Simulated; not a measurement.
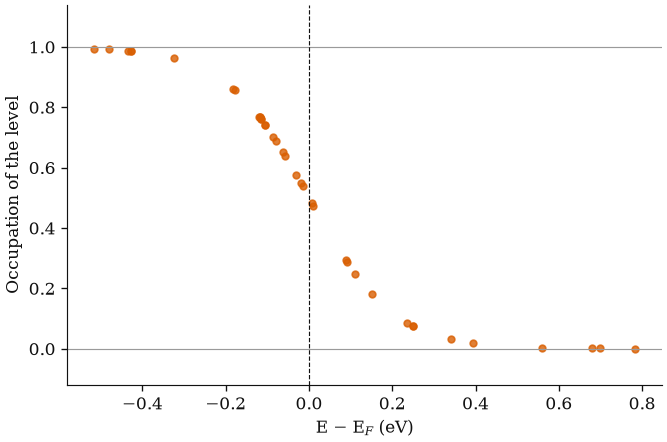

Occupations of the one-electron levels of the k mesh against their energy, from a run on K2Ni, space group Fm-3m, 3 atoms in the cell, with the program.

Question: Name the smearing function and its width.

Answer: Fermi-Dirac smearing with a width of 0.1 eV. The occupations stay between 0 and 1 and have long exponential tails; the slope at the Fermi level is 1/(4 × width).

Timing: the run behind this (3 atoms in its input) took 2.9 min of wall time on one thread of Intel Xeon Platinum 8175M (Skylake/Cascade Lake). The host was shared with other jobs. The program was a development build.
